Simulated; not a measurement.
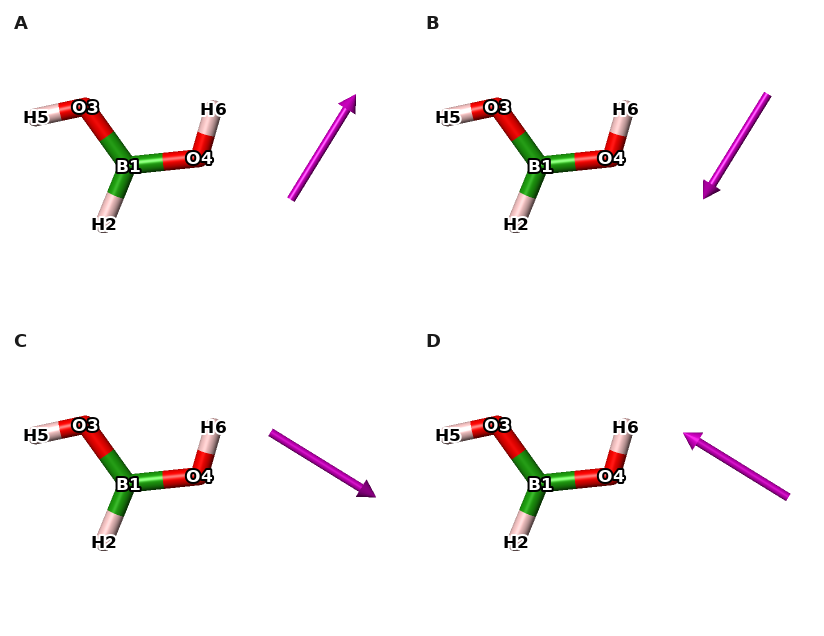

The same molecule four times, each with an arrow. The geometry was computed by an optimisation with PBE0-D4/def2-TZVP. Method: RKS PBE0-D4/def2-TZVP.

### Which arrow points along the dipole moment, from the negative to the positive end?

D. The dipole moment is 1.57 D; it points from the side of O4 to the side of H5 (the outermost atoms at the two ends).

The PBE0-D4/def2-TZVP relaxation behind this (6 atoms in its input) took 4.9 s on 4 threads of Arm Neoverse V1. The host was shared, and the program was a development build.
